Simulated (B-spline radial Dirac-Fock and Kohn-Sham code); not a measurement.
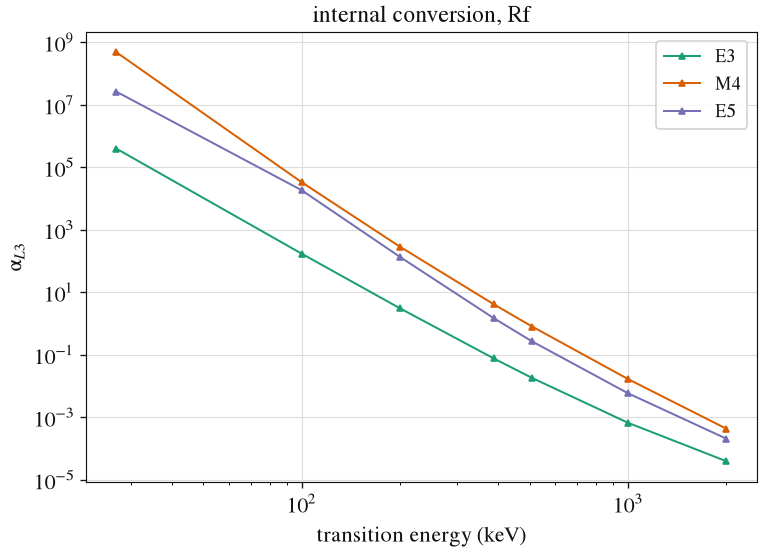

**Figure.** L3-subshell internal conversion coefficients against transition energy, at the marked points and joined by straight lines (also across edges). It refers to rutherfordium (Z = 104). Method: a Dirac–Hartree–Slater potential of the neutral atom, no hole, surface-current nucleus (computed with a radial B-spline solver).

E3 goes from 392000 at 27.1 keV to 3.96 × 10⁻⁵ at 2000 keV; M4 goes from 4.75 × 10⁸ at 27.1 keV to 4.35 × 10⁻⁴ at 2000 keV; E5 goes from 2.61 × 10⁷ at 27.1 keV to 2.08 × 10⁻⁴ at 2000 keV.
